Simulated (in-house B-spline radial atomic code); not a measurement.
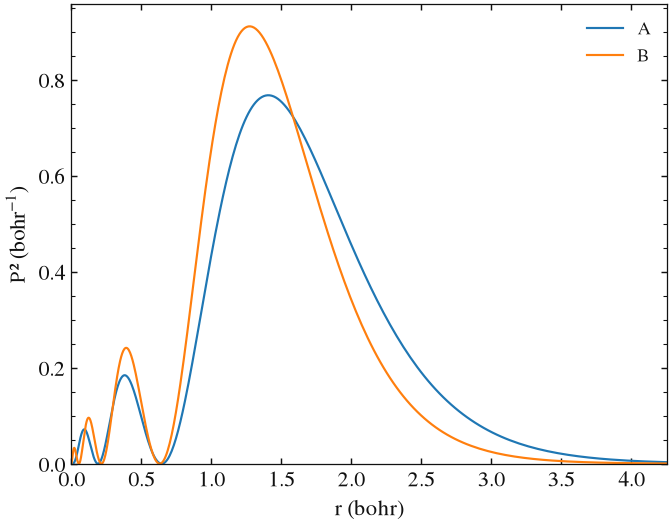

System: the rubidium ion Rb²⁺, configuration [Ar] 3d10 4s2 4p5 (high spin). Level of theory: non-relativistic AM05, spin-polarised, spherical fractional occupations, point nucleus, basis-set limit. Computed with an in-house B-spline radial code.

The plot shows the radial probability densities P² of 4p up and 4s up.

> Which curve belongs to which orbital?

A is 4p up; B is 4s up. 4s up: outer maximum at 1.27 bohr, ⟨r⟩ = 1.45 bohr, 3 nodes, eigenvalue −49.5 eV; 4p up: outer maximum at 1.41 bohr, ⟨r⟩ = 1.64 bohr, 2 nodes, eigenvalue −34.1 eV.

Cost: the calculation behind this needed 0.4 s on one thread (processor not recorded).
